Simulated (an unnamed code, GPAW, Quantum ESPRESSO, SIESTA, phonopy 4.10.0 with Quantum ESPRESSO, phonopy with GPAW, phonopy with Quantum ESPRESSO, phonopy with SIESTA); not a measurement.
# KMgI3 (Pm-3m): frozen phonons in the unit cell

Wanted: relaxed cell and Γ modes of KMgI3 (Pm-3m), from more than one program.

Method: DFT LDA, plane waves, GBRV ultrasoft pseudopotentials (first level), in Quantum ESPRESSO 7.5.

The structure was built from a prototype and need not be the compound's stable phase.

### 1. Set-up

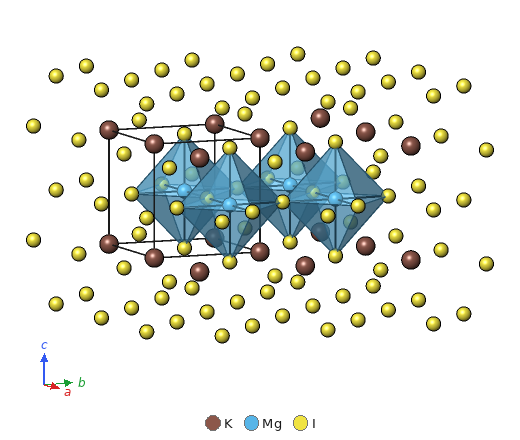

The cell as given, slightly off an axis (potassium brown, magnesium blue, iodine yellow). 2×2×1 cells are drawn. Some periodic images of atoms are drawn too.

### 2. A probe with smearing

A cheap run with smearing and empty bands tells whether the crystal has a gap, which sets the smearing width and the k meshes later on.

This step: DFT LDA, scalar-relativistic, plane waves, PAW; PAW set soft_1 (unnamed code).

File input.yaml:

```yaml
crystal:
  lattice:
    - [5.7232, 0.0, 0.0]
    - [0.0, 5.7232, 0.0]
    - [0.0, 0.0, 5.7232]
  atoms:
    - { symbol: K, position: [0.0, 0.0, 0.0] }
    - { symbol: Mg, position: [0.5, 0.5, 0.5] }
    - { symbol: I, position: [0.5, 0.5, 0.0] }
    - { symbol: I, position: [0.5, 0.0, 0.5] }
    - { symbol: I, position: [0.0, 0.5, 0.5] }
kpoints:
  mp_grid: { grid: [4, 4, 4] }
hamiltonian:
  xc: lda
  pseudopotentials: { kind: paw, paw: { folder: soft_1 }, xc_functional: pbe }
scf:
  occupations: { method: gaussian, width: 0.1 }
output:
  forces: true
  stress: true
  eigenvalues: true
```

Launch:

```sh
dft run input.yaml --threads 4 --pin off --max-ram 9216MiB --backend cpu --events-out ev --progress --plain --runs-dir out
```

Numbers of over 12 decimals in the logs are rounded to 6 here.

The log of the run:

```text
Engine: dft, aarch64-unknown-linux-gnu
Pseudopotentials: kind: paw
Pseudopotential: K, paw, valence charge 9, recommended cutoff 420 eV (normal), soft_1/K.paw
Pseudopotential: Mg, paw, valence charge 10, recommended cutoff 420 eV (normal), soft_1/Mg.paw
Pseudopotential: I, paw, valence charge 17, recommended cutoff 420 eV (normal), soft_1/I.paw
Functional definition: SPW92
  exchange = slater_x
  correlation = pw_c
Crystal: 5 atoms, lattice volume = 187.464 Å³
Basis set: ecut = 420 eV, 3743 PW (Γ)
Bands: 42, of which v1, the nominal top of the filled ones, is band 35 counted from 1 (34 counted from 0)
Symmetry: 48 space group operations
Space group: Pm-3m (ITA 221), of the structure as read, at distance tolerance 5.7e-5 Å
k-points: 10 of 64
Non-local potential: K, projectors of the file, l = 0: 3, l = 1: 2, l = 2: 2
Non-local potential: Mg, projectors of the file, l = 0: 3, l = 1: 2, l = 2: 1
[...]
--- Forces (eV/Å), atoms counted from 1 ---
  atom   1  K     -0.00000000     0.00000000     0.00000000
  atom   2  Mg     0.00000000     0.00000000     0.00000000
  atom   3  I      0.00000000     0.00000000    -0.00000000
  atom   4  I      0.00000000    -0.00000000    -0.00000000
  atom   5  I      0.00000000     0.00000000    -0.00000000
  max |Σ_I F_I| component: 2.82e-28 eV/Å
--- Stress (GPa, compression-positive) ---
       -0.776058       0.000000       0.000000
        0.000000      -0.776058       0.000000
        0.000000       0.000000      -0.776058
  P = ⅓ Tr σ = -0.7761 GPa (-7.761 kbar)
--- Band table (eV; the first three rows and the last of 10) ---
  k-point 0: bands = [... 31 lower, 3.3736, 3.7545, 3.7545, 3.7545, 5.4289, 7.3619, 9.0024, 9.0024, ... 2 higher]
  k-point 1: bands = [... 31 lower, 3.1565, 3.2188, 3.6332, 3.6332, 6.3636, 8.1391, 9.2958, 9.4019, ... 2 higher]
  k-point 2: bands = [... 31 lower, 2.8619, 3.0790, 3.5844, 3.5844, 7.7205, 8.9063, 9.1316, 9.8834, ... 2 higher]
  k-point 9: bands = [... 31 lower, 3.2367, 4.3040, 4.3040, 4.3040, 7.7385, 8.5737, 8.5737, 8.5737, ... 2 higher]
[key lines of the parts left out:]
SCF converged after 8 iterations
Free energy (F): -25471.314110 eV
Fermi energy:    4.872945 eV
```

It took 1.2 s on 4 threads of Arm Neoverse V2, shared host; peak memory 0.47 GiB; 4.2 s of CPU time.

Numbers from this step:

| Property | Result |
| --- | --- |
| pressure | -0.7761 GPa |
| gap on the k-mesh | 1.125 eV |
| volume per atom | 37.49 Å³ |

A gap of 1.1 eV opens on this mesh, so the crystal is taken as an insulator; the start stands at -0.78 GPa.

### 3. The level's own cell, Quantum ESPRESSO LDA

A level has its own equilibrium cell, which is sought here; levels that aren't relaxed below take the first one's cell. Plane waves with GBRV ultrasoft potentials: the basis doesn't move with the atoms and converges with the cutoff.

This step: DFT LDA, plane waves, GBRV ultrasoft pseudopotentials (Quantum ESPRESSO 7.5).

File relax.py:

```python
import os
import numpy as np
from ase.io import read, write
from ase.calculators.espresso import Espresso, EspressoProfile
from ase.constraints import FixSymmetry
from ase.optimize import BFGS
from ase.filters import FrechetCellFilter

def calculator(label):
    return Espresso(profile=EspressoProfile(command='mpirun -n 4 pw.x -nk 4', pseudo_dir=os.path.abspath('pseudo')), directory=label,
                    pseudopotentials={'K': 'K.upf', 'Mg': 'Mg.upf', 'I': 'I.upf'}, kpts=(4, 4, 4),
                    input_data=dict(ecutwfc=61.0, ecutrho=366.0, occupations='smearing', smearing='gaussian', degauss=0.002, conv_thr=1e-10,
                                    mixing_beta=0.7, electron_maxstep=200, tprnfor=True, tstress=True, disk_io='none'))

atoms = read('POSCAR')
atoms.set_constraint(FixSymmetry(atoms, symprec=1e-3))
atoms.calc = calculator('relax')
opt = BFGS(FrechetCellFilter(atoms), trajectory='relax.traj')
if not opt.run(fmax=0.002, steps=80):
    raise RuntimeError('relaxation not converged')
print('cell', atoms.cell.cellpar().round(4), 'volume per atom', round(atoms.get_volume() / len(atoms), 4))
```

File POSCAR:

```
K  Mg I 
 1.0000000000000000
     5.7232000000000003    0.0000000000000000    0.0000000000000000
     0.0000000000000000    5.7232000000000003    0.0000000000000000
     0.0000000000000000    0.0000000000000000    5.7232000000000003
 K   Mg  I  
   1   1   3
Direct
  0.0000000000000000  0.0000000000000000  0.0000000000000000
  0.4999999999999999  0.4999999999999999  0.4999999999999999
  0.4999999999999999  0.4999999999999999  0.0000000000000000
  0.4999999999999999  0.0000000000000000  0.4999999999999999
  0.0000000000000000  0.4999999999999999  0.4999999999999999
```

Launch:

```sh
python relax.py
```

The log of the run:

```text
[clock times left out]
Step          Energy          fmax
BFGS:    0    -5122.830495        0.189609
BFGS:    1    -5122.831915        0.181465
BFGS:    2    -5122.846438        0.009878
BFGS:    3    -5122.846539        0.000531
cell [ 5.655  5.655  5.655 90.    90.    90.   ] volume per atom 36.1681
```

Relaxation path:

```csv
step,energy less that of the first step (eV),volume (Å³)
1,0.0000,187.46
2,-0.0014,187.16
3,-0.0159,180.50
4,-0.0160,180.84
```

```csv
"conventional cell, symmetrised",before,after,change
a (Å),5.723,5.655,-1.2 %
b (Å),5.723,5.655,-1.2 %
c (Å),5.723,5.655,-1.2 %
volume (Å³/atom),37.49,36.17,-3.5 %
```

The relaxed structure:

```
K Mg I
1.0
     5.65499    0.00000    0.00000
     0.00000    5.65499    0.00000
     0.00000    0.00000    5.65499
K Mg I
1 1 3
Direct
  0.00000 0.00000 0.00000
  0.50000 0.50000 0.50000
  0.50000 0.50000 0.00000
  0.50000 0.00000 0.50000
  0.00000 0.50000 0.50000
```

Numbers from this step:

```yaml
volume_per_atom: 36.17 Å³
```

The cutoff is raised for this step, since the stress converges more slowly than the forces and a low one would shrink the cell.

### 4. Displaced cells, Quantum ESPRESSO LDA (own cell)

At the zone centre all cells move alike, so single atoms of the unit cell are moved, by 0.02 Å along the few directions that symmetry leaves unlike.

File forces.py:

```python
import os
import numpy as np
from ase.io import read, write
from ase.calculators.espresso import Espresso, EspressoProfile
from glob import glob

def calculator(label):
    return Espresso(profile=EspressoProfile(command='mpirun -n 4 pw.x -nk 4', pseudo_dir=os.path.abspath('pseudo')), directory=label,
                    pseudopotentials={'K': 'K.upf', 'Mg': 'Mg.upf', 'I': 'I.upf'}, kpts=(4, 4, 4),
                    input_data=dict(ecutwfc=45.0, ecutrho=270.0, occupations='smearing', smearing='gaussian', degauss=0.002, conv_thr=1e-10,
                                    mixing_beta=0.7, electron_maxstep=200, tprnfor=True, tstress=False, disk_io='none'))

forces = []
for name in sorted(glob('POSCAR-*')):
    atoms = read(name, format='vasp')
    atoms.calc = calculator(name.replace('POSCAR', 'disp'))
    forces.append(atoms.get_forces())
    print(name, 'energy', round(atoms.get_potential_energy(), 6), 'eV  largest force', round(float(abs(forces[-1]).max()), 5), 'eV/A', flush=True)
np.save('forces.npy', np.array(forces))
```

File POSCAR:

```
K  Mg I 
 1.0000000000000000
     5.6549896999999998    0.0000000000000000    0.0000000000000000
     0.0000000000000000    5.6549896999999998    0.0000000000000000
     0.0000000000000000    0.0000000000000000    5.6549896999999998
 K   Mg  I  
   1   1   3
Direct
  0.0000000000000000  0.0000000000000000  0.0000000000000000
  0.5000000000000000  0.5000000000000000  0.5000000000000000
  0.5000000000000000  0.5000000000000000  0.0000000000000000
  0.5000000000000000  0.0000000000000000  0.5000000000000000
  0.0000000000000000  0.5000000000000000  0.5000000000000000
```

File displace.py:

```python
import phonopy
from phonopy.interface.calculator import read_crystal_structure, write_supercells_with_displacements

cell, info = read_crystal_structure('POSCAR', interface_mode='vasp')
ph = phonopy.Phonopy(cell, supercell_matrix=[1, 1, 1], primitive_matrix='P')
ph.generate_displacements(distance=0.02)
write_supercells_with_displacements('vasp', ph.supercell, ph.supercells_with_displacements)
ph.save('phonopy_disp.yaml')
print(len(ph.supercells_with_displacements), 'displaced supercells of', len(ph.supercell), 'atoms')
```

Launch:

```sh
python displace.py
python forces.py
```

The log of the run:

```text
POSCAR-001 energy -5122.835578 eV  largest force 0.00216 eV/A
POSCAR-002 energy -5122.835112 eV  largest force 0.06402 eV/A
POSCAR-003 energy -5122.835015 eV  largest force 0.07483 eV/A
```

The largest force components lie between 0.0022 and 0.075 eV/Å; forces this small want a tight SCF. The forces are taken at 45 Ry, well under the cutoff of the relaxation, so they carry a larger basis error.

### 5. Force constants by phonopy, Quantum ESPRESSO LDA (own cell)

Forces over shifts give the constants, symmetry fills in the rest, and the drift of the forces is removed so that the acoustic modes vanish at Γ.

File phonons.py:

```python
import numpy as np
import phonopy

ph = phonopy.load('phonopy_disp.yaml', produce_fc=False, is_nac=False)
f = np.load('forces.npy')
ph.forces = f - f.mean(axis=1, keepdims=True)
ph.produce_force_constants()
ph.symmetrize_force_constants()
ph.run_qpoints([[0, 0, 0]])
print('THz', np.round(ph.qpoints.frequencies[0], 3))
ph.set_irreps([0, 0, 0], degeneracy_tolerance=0.05)
ph.show_irreps()
```

Launch:

```sh
python phonons.py
```

The log of the run:

```text
THz [-0.902 -0.902 -0.902 -0.    -0.    -0.     0.591  0.591  0.591  1.534
  1.534  1.534  5.796  5.796  5.796]

-------------------------------
  Irreducible representations
-------------------------------
q-point: [0. 0. 0.]
Point group: m-3m
Point group at q-point: m-3m

Original rotation matrices:

     1         2         3         4         5         6
 --------  --------  --------  --------  --------  --------
  1  0  0  -1  0  0   0 -1  0   0  1  0  -1  0  0   1  0  0
  0  1  0   0 -1  0   1  0  0  -1  0  0   0 -1  0   0  1  0
  0  0  1   0  0 -1   0  0  1   0  0 -1   0  0  1   0  0 -1

     7         8         9        10        11        12
 --------  --------  --------  --------  --------  --------
  0  1  0   0 -1  0   1  0  0  -1  0  0   0 -1  0   0  1  0
 -1  0  0   1  0  0   0 -1  0   0  1  0  -1  0  0   1  0  0
  0  0  1   0  0 -1   0  0 -1   0  0  1   0  0 -1   0  0  1

    13        14        15        16        17        18
 --------  --------  --------  --------  --------  --------
 -1  0  0   1  0  0   0  1  0   0 -1  0   0  0  1   0  0 -1
  0  1  0   0 -1  0   1  0  0  -1  0  0   1  0  0  -1  0  0
  0  0 -1   0  0  1   0  0 -1   0  0  1   0  1  0   0 -1  0

    19        20        21        22        23        24
 --------  --------  --------  --------  --------  --------
  0  0  1   0  0 -1   0  0  1   0  0 -1   0  0  1   0  0 -1
  0 -1  0   0  1  0  -1  0  0   1  0  0   0  1  0   0 -1  0
  1  0  0  -1  0  0   0 -1  0   0  1  0  -1  0  0   1  0  0

    25        26        27        28        29        30
 --------  --------  --------  --------  --------  --------
  0  0 -1   0  0  1   0  0 -1   0  0  1   0  0 -1   0  0  1
  1  0  0  -1  0  0   0 -1  0   0  1  0  -1  0  0   1  0  0
  0 -1  0   0  1  0  -1  0  0   1  0  0   0  1  0   0 -1  0

    31        32        33        34        35        36
 --------  --------  --------  --------  --------  --------
  0  0 -1   0  0  1   0  1  0   0 -1  0   1  0  0  -1  0  0
[...]
37        38        39        40        41        42
 --------  --------  --------  --------  --------  --------
[...]
43        44        45        46        47        48
 --------  --------  --------  --------  --------  --------
[...]
Transformation matrix:

 1.000  0.000  0.000
 0.000  1.000  0.000
 0.000  0.000  1.000

Rotation matrices after transformation matrix:

     E         i        C4        S4       C4^2       sgh
 --------  --------  --------  --------  --------  --------
[...]
C4        S4       C4^2       sgh       C2        sgd
 --------  --------  --------  --------  --------  --------
[...]
C4^2       sgh       C2        sgd       C3        S6
 --------  --------  --------  --------  --------  --------
[...]
C2        sgd       C3        S6        C4        S4
 --------  --------  --------  --------  --------  --------
[...]
C3        S6        C2        sgd       C3        S6
 --------  --------  --------  --------  --------  --------
[...]
C4        S4        C3        S6        C4        S4
 --------  --------  --------  --------  --------  --------
[...]
0  1  0   0 -1  0   0  0  1   0  0 -1   0  0  1   0  0 -1
  1  0  0  -1  0  0   1  0  0  -1  0  0   0 -1  0   0  1  0

    C3        S6        C2        sgd       C3        S6
 --------  --------  --------  --------  --------  --------
  0 -1  0   0  1  0  -1  0  0   1  0  0   0 -1  0   0  1  0
  0  0  1   0  0 -1   0  0  1   0  0 -1   0  0 -1   0  0  1
 -1  0  0   1  0  0   0  1  0   0 -1  0   1  0  0  -1  0  0

    C2        sgd       C3        S6        C4        S4
 --------  --------  --------  --------  --------  --------
 -1  0  0   1  0  0   0  1  0   0 -1  0   1  0  0  -1  0  0
  0  0 -1   0  0  1   0  0 -1   0  0  1   0  0 -1   0  0  1
  0 -1  0   0  1  0  -1  0  0   1  0  0   0  1  0   0 -1  0

Character table:

  1 (  -0.902): T1u
    ( 3,   0.0) ( 3, 180.0) ( 1,   0.0) ( 1, 180.0) ( 1, 180.0) ( 1,   0.0)
    ( 1,   0.0) ( 1, 180.0) ( 1, 180.0) ( 1,   0.0) ( 1, 180.0) ( 1,   0.0)
    ( 1, 180.0) ( 1,   0.0) ( 1, 180.0) ( 1,   0.0) ( 0,   0.0) ( 0,   0.0)
    ( 1, 180.0) ( 1,   0.0) ( 0,   0.0) ( 0,   0.0) ( 1,   0.0) ( 1, 180.0)
    ( 0,   0.0) ( 0,   0.0) ( 1, 180.0) ( 1,   0.0) ( 0,   0.0) ( 0,   0.0)
    ( 1,   0.0) ( 1, 180.0) ( 0,   0.0) ( 0,   0.0) ( 1,   0.0) ( 1, 180.0)
    ( 0,   0.0) ( 0,   0.0) ( 1, 180.0) ( 1,   0.0) ( 0,   0.0) ( 0,   0.0)
    ( 1, 180.0) ( 1,   0.0) ( 0,   0.0) ( 0,   0.0) ( 1,   0.0) ( 1, 180.0)

  4 (  -0.000): T1u
    ( 3,   0.0) ( 3, 180.0) ( 1,   0.0) ( 1, 180.0) ( 1, 180.0) ( 1,   0.0)
    ( 1,   0.0) ( 1, 180.0) ( 1, 180.0) ( 1,   0.0) ( 1, 180.0) ( 1,   0.0)
    ( 1, 180.0) ( 1,   0.0) ( 1, 180.0) ( 1,   0.0) ( 0,   0.0) ( 0,   0.0)
    ( 1, 180.0) ( 1,   0.0) ( 0,   0.0) ( 0,   0.0) ( 1,   0.0) ( 1, 180.0)
    ( 0,   0.0) ( 0,   0.0) ( 1, 180.0) ( 1,   0.0) ( 0,   0.0) ( 0,   0.0)
    ( 1,   0.0) ( 1, 180.0) ( 0,   0.0) ( 0,   0.0) ( 1,   0.0) ( 1, 180.0)
    ( 0,   0.0) ( 0,   0.0) ( 1, 180.0) ( 1,   0.0) ( 0,   0.0) ( 0,   0.0)
    ( 1, 180.0) ( 1,   0.0) ( 0,   0.0) ( 0,   0.0) ( 1,   0.0) ( 1, 180.0)

  7 (   0.591): T2u
[...]
10 (   1.534): T1u
[...]
13 (   5.796): T1u
    ( 3,   0.0) ( 3, 180.0) ( 1,   0.0) ( 1, 180.0) ( 1, 180.0) ( 1,   0.0)
    ( 1,   0.0) ( 1, 180.0) ( 1, 180.0) ( 1,   0.0) ( 1, 180.0) ( 1,   0.0)
    ( 1, 180.0) ( 1,   0.0) ( 1, 180.0) ( 1,   0.0) ( 0,   0.0) ( 0,   0.0)
    ( 1, 180.0) ( 1,   0.0) ( 0,   0.0) ( 0,   0.0) ( 1,   0.0) ( 1, 180.0)
    ( 0,   0.0) ( 0,   0.0) ( 1, 180.0) ( 1,   0.0) ( 0,   0.0) ( 0,   0.0)
    ( 1,   0.0) ( 1, 180.0) ( 0,   0.0) ( 0,   0.0) ( 1,   0.0) ( 1, 180.0)
    ( 0,   0.0) ( 0,   0.0) ( 1, 180.0) ( 1,   0.0) ( 0,   0.0) ( 0,   0.0)
    ( 1, 180.0) ( 1,   0.0) ( 0,   0.0) ( 0,   0.0) ( 1,   0.0) ( 1, 180.0)
```

Numbers from this step:

```
highest optical zone-centre mode (no LO-TO term) : 193.3 cm⁻¹
lowest optical zone-centre mode                  : -30.1 cm⁻¹
```

No LO-TO term; unit eigenvectors of the mass-weighted matrix. The modes at Γ (shares of kinetic energy by element, %) (negative means imaginary):

```csv
mode,frequency (cm⁻¹),symmetry,K %,Mg %,I %
1,-30.1,T1u,88,0,12
2,-30.1,T1u,88,0,12
3,-30.1,T1u,88,0,12
4,0.0,T1u,9,5,86
5,0.0,T1u,9,5,86
6,0.0,T1u,9,5,86
7,19.7,T2u,0,0,100
8,19.7,T2u,0,0,100
9,19.7,T2u,0,0,100
10,51.2,T1u,3,23,74
11,51.2,T1u,3,23,74
12,51.2,T1u,3,23,74
13,193.3,T1u,0,72,28
14,193.3,T1u,0,72,28
15,193.3,T1u,0,72,28
```

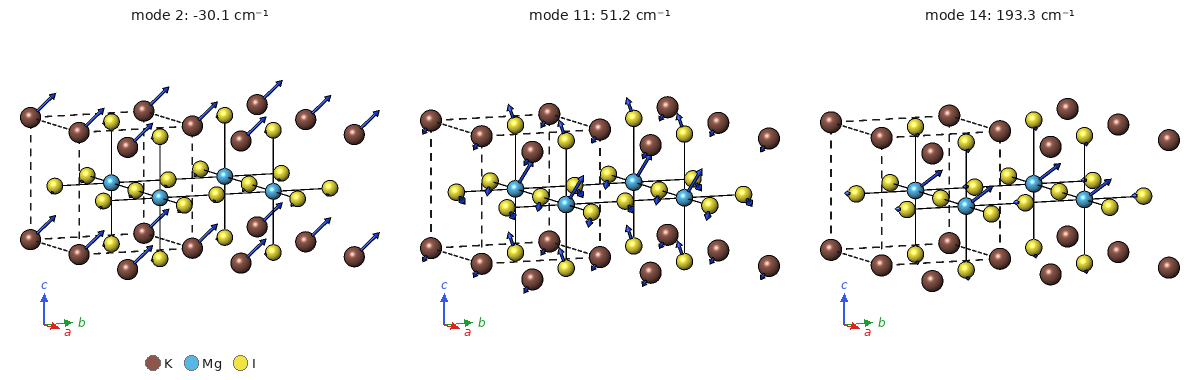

Displacement patterns of modes 2, 11 and 14 at Γ; arrows are exaggerated. 2×2×1 cells are drawn. Some periodic images of atoms are drawn too.

The lowest optical mode at Γ is imaginary, 30i cm⁻¹.

### 6. The level's own cell, GPAW LDA

A level has its own equilibrium cell, which is sought here; levels that aren't relaxed below take the first one's cell. Plane waves don't move with the atoms and converge with the cutoff; the PAW setups add fixed atomic parts.

This step: DFT LDA, scalar-relativistic, plane waves, GPAW PAW setups (GPAW 26.7.0).

File relax.py:

```python
import os
import numpy as np
from ase.io import read, write
from gpaw import GPAW, PW, FermiDirac
from ase.constraints import FixSymmetry
from ase.optimize import BFGS
from ase.filters import FrechetCellFilter

def calculator(label):
    return GPAW(mode=PW(850), xc='LDA', kpts={'size': (4, 4, 4), 'gamma': True}, occupations=FermiDirac(0.01),
                convergence={'forces': 1e-4, 'density': 1e-7}, maxiter=200, txt=label + '.txt')

atoms = read('POSCAR')
atoms.set_constraint(FixSymmetry(atoms, symprec=1e-3))
atoms.calc = calculator('relax')
opt = BFGS(FrechetCellFilter(atoms), trajectory='relax.traj')
if not opt.run(fmax=0.002, steps=80):
    raise RuntimeError('relaxation not converged')
print('cell', atoms.cell.cellpar().round(4), 'volume per atom', round(atoms.get_volume() / len(atoms), 4))
```

POSCAR is that of step 4.

Launch:

```sh
mpirun -n 4 gpaw python relax.py
```

The log of the run:

```text
[clock times left out]
Step          Energy          fmax
BFGS:    0      -14.957072        0.018755
BFGS:    1      -14.957087        0.017865
BFGS:    2      -14.957236        0.000102
cell [ 5.6614  5.6614  5.6614 90.     90.     90.    ] volume per atom 36.2908
cell [ 5.6614  5.6614  5.6614 90.     90.     90.    ] volume per atom 36.2908
cell [ 5.6614  5.6614  5.6614 90.     90.     90.    ] volume per atom 36.2908
cell [ 5.6614  5.6614  5.6614 90.     90.     90.    ] volume per atom 36.2908
```

Hardware: 4 MPI ranks.

The steps of the relaxation:

```csv
step,energy less that of the first step (eV),volume (Å³)
1,0.0000,180.84
2,0.0000,180.87
3,-0.0002,181.45
```

```csv
"conventional cell, symmetrised",before,after,change
a (Å),5.655,5.661,+0.1 %
b (Å),5.655,5.661,+0.1 %
c (Å),5.655,5.661,+0.1 %
volume (Å³/atom),36.17,36.29,+0.3 %
```

The relaxed structure:

```xyz
5
Lattice="5.6614 0.0000 0.0000 0.0000 5.6614 0.0000 0.0000 0.0000 5.6614" Properties=species:S:1:pos:R:3 pbc="T T T"
K     0.0000    0.0000    0.0000
Mg    2.8307    2.8307    2.8307
I     2.8307    2.8307    0.0000
I     2.8307    0.0000    2.8307
I     0.0000    2.8307    2.8307
```

Numbers from this step:

```yaml
volume_per_atom: 36.29 Å³
```

Its volume is 0.3 % above that of the first level. The cutoff is raised for this step, since the stress converges more slowly than the forces and a low one would shrink the cell.

(Part 1 of 3 ends here.)

[Host names and launcher messages were left out of these logs when they were recorded.]

[Logs are printed without paths, hosts, clocks, repeated set-up lines and the standing remarks that a program may print on its own settings, such as how far it seeks lower states.]

[Hosts, paths, dates, database ids (printed as entryN), source tags and the programs' standing remarks are cut or masked in the printed files.]
